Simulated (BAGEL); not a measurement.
# CH4AlClS (SMILES C[S][AlH][Cl]) at B3LYP/6-31G(d) (density fitting with qzvpp-jkfit, spherical functions)

Aim: the energy change on altering one bond length of CH4AlClS at B3LYP/6-31G* (density fitting with qzvpp-jkfit, spherical functions), from 2 runs. 

The results are computed with BAGEL 1.2.2.

**1. The system as given**

CH4AlClS has 8 atoms, charge 0, and is taken as a singlet. As SMILES, `C[S][AlH][Cl]`. Geometry: relaxed at PBE0-D4/def2-TZVP. This is one conformer, not always the lowest.

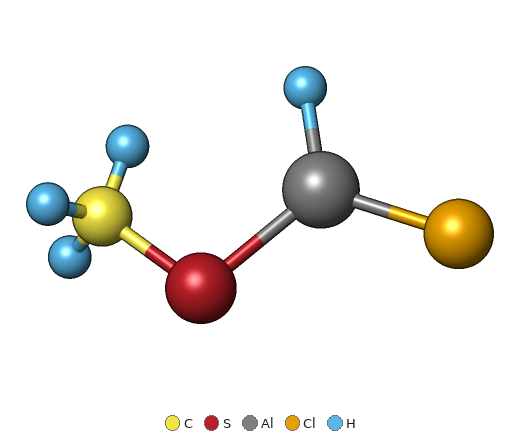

The structure, seen from a chosen angle (carbon yellow, sulfur red, aluminium grey, chlorine amber, hydrogen blue).

**2. The energy at B3LYP/6-31G(d) (density fitting with qzvpp-jkfit, spherical functions)**

dft.json

```json
{ "bagel": [

{
  "title": "molecule",
  "basis": "6-31gs.json",
  "df_basis": "qzvpp-jkfit",
  "angstrom": true,
  "geometry": [
    { "atom": "C", "xyz": [   -1.003900,    0.824800,   -0.567300 ] },
    { "atom": "S", "xyz": [   -0.818100,   -0.960900,   -0.245100 ] },
    { "atom": "Al", "xyz": [    1.154600,   -0.986000,    0.629500 ] },
    { "atom": "Cl", "xyz": [    1.941400,   -2.829900,    1.225800 ] },
    { "atom": "H", "xyz": [   -0.123700,    1.389800,   -0.258700 ] },
    { "atom": "H", "xyz": [   -1.163400,    0.971100,   -1.634500 ] },
    { "atom": "H", "xyz": [   -1.870600,    1.189500,   -0.018200 ] },
    { "atom": "H", "xyz": [    1.975600,    0.344400,    0.812700 ] }
  ]
},
{
  "title": "ks",
  "xc_func": "b3lyp"
},
{
  "title": "print",
  "file": "orbitals.molden",
  "orbitals": true
}

]}
```

The basis set 6-31G* is read from a file made from the Basis Set Exchange's data (not shown).

Launch:

```console
$ BAGEL_NUM_THREADS=1 BAGEL dft.json > dft.out
```

Standard output:

```text
* using 1 threads per process

  ===============================================================
  ===============================================================

  *** Geometry ***

  { "atom" : "C", "xyz" : [     -1.897096,      1.558646,     -1.072042 ] },
  { "atom" : "S", "xyz" : [     -1.545985,     -1.815838,     -0.463172 ] },
  { "atom" : "Al", "xyz" : [      2.181878,     -1.863270,      1.189583 ] },
  { "atom" : "Cl", "xyz" : [      3.668714,     -5.347736,      2.316426 ] },
  { "atom" : "H", "xyz" : [     -0.233759,      2.626341,     -0.488872 ] },
  { "atom" : "H", "xyz" : [     -2.198507,      1.835113,     -3.088757 ] },
  { "atom" : "H", "xyz" : [     -3.534922,      2.247829,     -0.034393 ] },
  { "atom" : "H", "xyz" : [      3.733343,      0.650822,      1.535780 ] },

  Number of auxiliary basis functions:      531

  Since a DF basis is specified, we compute 2- and 3-index integrals:
    o Being stored without compression. Storage requirement is 0.025 GB

  Number of basis functions:       76
  Number of electrons      :       56

    * METHOD: MOLECULE                             0.31

  *** Kohn-Sham DFT ***

    * Removing 14208 points whose weight is below 1.00e-10
    * Grid points: 105040

  === Nuclear Repulsion ===
   240.8944821599

       - DIIS with orbital gradients will be used.

  === KS iteration (b3lyp / 6-31gs.json) ===
      0      -1108.99708580          0.10902048           0.42
      1      -1080.04026760          0.14101011           0.39
      2      -1069.77663637          0.10285177           0.39
      3      -1093.60921636          0.16340838           0.38
      4      -1127.04974117          0.09304408           0.38
      5      -1141.14090011          0.02034380           0.39
      6      -1141.28618233          0.01525709           0.39
      7      -1141.37175172          0.00972365           0.39
      8      -1141.41923376          0.00448148           0.39
      9      -1141.43152423          0.00102712           0.39
     10      -1141.43225366          0.00013543           0.39
     11      -1141.43226580          0.00001844           0.39
     12      -1141.43226595          0.00001159           0.39
     13      -1141.43226606          0.00000135           0.38
     14      -1141.43226606          0.00000051           0.38
     15      -1141.43226606          0.00000033           0.38
     16      -1141.43226606          0.00000005           0.37
     17      -1141.43226606          0.00000002           0.38
     18      -1141.43226606          0.00000000           0.38
    * SCF iteration converged.

    * Permanent dipole moment:
           (    0.162388,    -1.076615,     0.216820) a.u.

    * METHOD: KS                                   7.86

    * METHOD: PRINT                                0.02

  ===============================================================
```

Wall time 8.4 s (1 thread of Arm Neoverse V1, shared host); peak memory 0.42 GiB.

**3. The distorted shape**

dft.json

```json
{ "bagel": [

{
  "title": "molecule",
  "basis": "6-31gs.json",
  "df_basis": "qzvpp-jkfit",
  "angstrom": "true",
  "geometry": [
    { "atom": "C", "xyz": [   -1.135941,    0.740043,   -0.613594 ] },
    { "atom": "S", "xyz": [   -0.950141,   -1.045657,   -0.291394 ] },
    { "atom": "Al", "xyz": [    1.022559,   -1.070757,    0.583206 ] },
    { "atom": "Cl", "xyz": [    1.809359,   -2.914657,    1.179506 ] },
    { "atom": "H", "xyz": [   -0.123700,    1.389800,   -0.258700 ] },
    { "atom": "H", "xyz": [   -1.295441,    0.886343,   -1.680794 ] },
    { "atom": "H", "xyz": [   -2.002641,    1.104743,   -0.064494 ] },
    { "atom": "H", "xyz": [    1.843559,    0.259643,    0.766406 ] }
  ]
},
{
  "title": "ks",
  "xc_func": "b3lyp",
  "charge": 0
},
{
  "title": "print",
  "file": "orbitals.molden",
  "orbitals": "true"
}

]}
```

The basis set 6-31G* is read from a file made from the Basis Set Exchange's data (not shown).

Launch:

```console
$ BAGEL_NUM_THREADS=1 BAGEL dft.json > dft.out
```

Standard output:

```text
* using 1 threads per process

  ===============================================================
  ===============================================================

  *** Geometry ***

  { "atom" : "C", "xyz" : [     -2.146617,      1.398479,     -1.159525 ] },
  { "atom" : "S", "xyz" : [     -1.795506,     -1.976005,     -0.550655 ] },
  { "atom" : "Al", "xyz" : [      1.932356,     -2.023437,      1.102100 ] },
  { "atom" : "Cl", "xyz" : [      3.419193,     -5.507903,      2.228943 ] },
  { "atom" : "H", "xyz" : [     -0.233759,      2.626341,     -0.488872 ] },
  { "atom" : "H", "xyz" : [     -2.448029,      1.674946,     -3.176240 ] },
  { "atom" : "H", "xyz" : [     -3.784443,      2.087662,     -0.121876 ] },
  { "atom" : "H", "xyz" : [      3.483822,      0.490654,      1.448297 ] },

  Number of auxiliary basis functions:      531

  Since a DF basis is specified, we compute 2- and 3-index integrals:
    o Being stored without compression. Storage requirement is 0.025 GB

  Number of basis functions:       76
  Number of electrons      :       56

    * METHOD: MOLECULE                             0.31

  *** Kohn-Sham DFT ***

    * Removing 14001 points whose weight is below 1.00e-10
    * Grid points: 105247

  === Nuclear Repulsion ===
   240.3136080840

       - DIIS with orbital gradients will be used.

  === KS iteration (b3lyp / 6-31gs.json) ===
      0      -1109.20439353          0.10864433           0.40
      1      -1080.98528063          0.13960984           0.37
      2      -1070.27720146          0.10311324           0.37
      3      -1093.31807025          0.16339679           0.38
      4      -1127.16975529          0.09387589           0.37
      5      -1141.11273450          0.02094388           0.37
      6      -1141.25536458          0.01626597           0.38
      7      -1141.34513321          0.01096393           0.38
      8      -1141.40461374          0.00484243           0.38
      9      -1141.41973449          0.00107479           0.38
     10      -1141.42053580          0.00015135           0.37
     11      -1141.42055062          0.00001288           0.38
     12      -1141.42055071          0.00000704           0.38
     13      -1141.42055075          0.00000148           0.38
     14      -1141.42055075          0.00000038           0.38
     15      -1141.42055075          0.00000028           0.38
     16      -1141.42055075          0.00000003           0.38
     17      -1141.42055075          0.00000001           0.38
    * SCF iteration converged.

    * Permanent dipole moment:
           (    0.179223,    -1.041732,     0.219430) a.u.

    * METHOD: KS                                   7.31

    * METHOD: PRINT                                0.02

  ===============================================================
```

It took 7.8 s on 1 thread of Arm Neoverse V1, shared host; peak memory 0.42 GiB.

**4. Outcome**

Level: B3LYP/6-31G* (density fitting with qzvpp-jkfit, spherical functions).

```
                                                         quantity           value
                                        first shape: total energy  -1141.43227 Eh
                                       first shape: dipole moment          2.82 D
                                         first shape: HOMO energy        -7.11 eV
                                         first shape: LUMO energy        -1.27 eV
                                       first shape: HOMO–LUMO gap         5.84 eV
                                    distorted shape: total energy  -1141.42055 Eh
                                   distorted shape: dipole moment          2.74 D
                                     distorted shape: HOMO energy        -7.13 eV
                                     distorted shape: LUMO energy        -1.27 eV
                                   distorted shape: HOMO–LUMO gap         5.85 eV
energy change with the C1–H5 bond stretched from 1.091 to 1.254 Å        0.319 eV
```

With the C1–H5 bond stretched from 1.091 to 1.254 Å the energy rises by 0.32 eV (7.4 kcal/mol). The first shape isn't relaxed at this level, so the change isn't measured from a minimum.
